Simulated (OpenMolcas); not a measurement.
A ladder of methods for CH7BSi (SMILES CB[SiH3])

CH7BSi has 10 atoms, charge 0, and is taken as a singlet. As SMILES, `CB[SiH3]`. Geometry: relaxed at PBE0-D4/def2-TZVP.

Quantity: the HOMO–LUMO gap, in eV. The values are calculated.

```csv
level,kind,program,value (eV),CPU time
HF/6-311+G**,Hartree–Fock,OpenMolcas,12.17,39 s
SVWN5/6-311+G**,LDA,OpenMolcas,3.77,80 s
PBE/6-311+G**,GGA,OpenMolcas,3.94,93 s
revPBE/6-311+G**,GGA,OpenMolcas,4.01,80 s
TPSS/6-311+G**,meta-GGA,OpenMolcas,4.30,2 min
r2SCAN/6-311+G**,meta-GGA,OpenMolcas,4.53,1.8 min
B3LYP/6-311+G**,global hybrid,OpenMolcas,5.76,98 s
BHLYP/6-311+G**,global hybrid,OpenMolcas,8.34,95 s
```

The values span 3.77 to 12.17 eV. Orbital gaps aren't excitation energies; they tend to grow with the share of exact exchange. Times are those of the runs behind each value, whatever else they computed, on shared processors: orders of magnitude only.

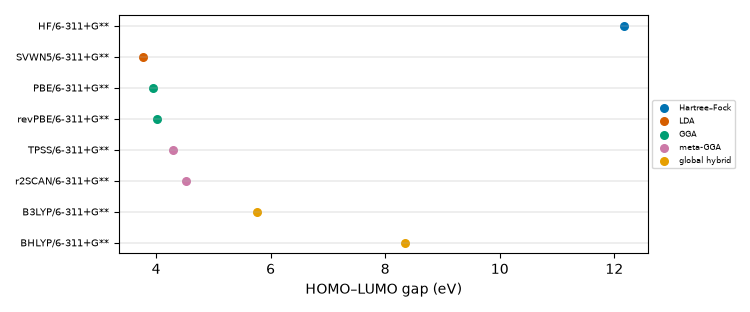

The values of the table, level by level.

Hardware used for the timed runs behind this: one thread of AMD EPYC 7R43 (Zen 3). The hosts were shared with other jobs.
